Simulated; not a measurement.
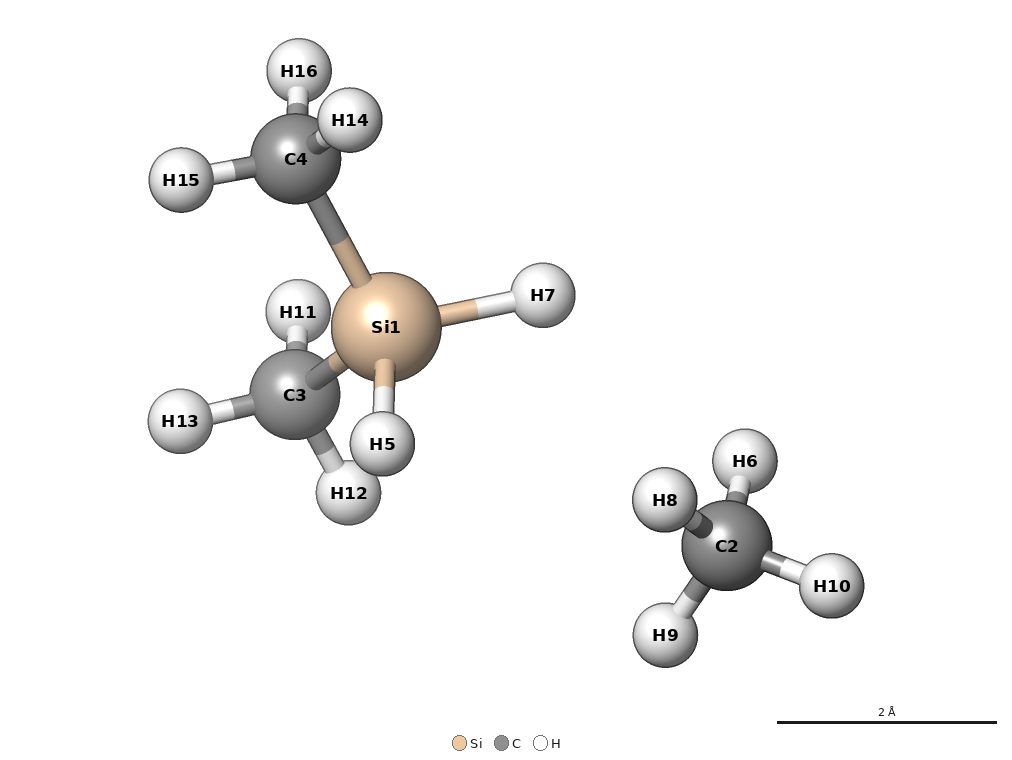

The atoms are numbered. The geometry was computed by an optimisation with PBE0-D4/def2-TZVP. No frequency run is at hand to confirm it as a minimum.

Give these bond angles: C3–Si1–C4, C3–Si1–H5, C3–Si1–H7, Si1–C3–H12, Si1–C3–H13, Si1–C3–H11.

```json
{"angle": "C3–Si1–C4", "degrees": "111.5"}
{"angle": "C3–Si1–H5", "degrees": "109.5"}
{"angle": "C3–Si1–H7", "degrees": "109.4"}
{"angle": "Si1–C3–H12", "degrees": "111.0"}
{"angle": "Si1–C3–H13", "degrees": "110.9"}
{"angle": "Si1–C3–H11", "degrees": "110.9"}
```

Time and hardware: the PBE0-D4/def2-TZVP run behind this (16 atoms in its input) took 32 s of wall time on 8 threads of Arm Neoverse V1. The host was shared, and the program was a development build.
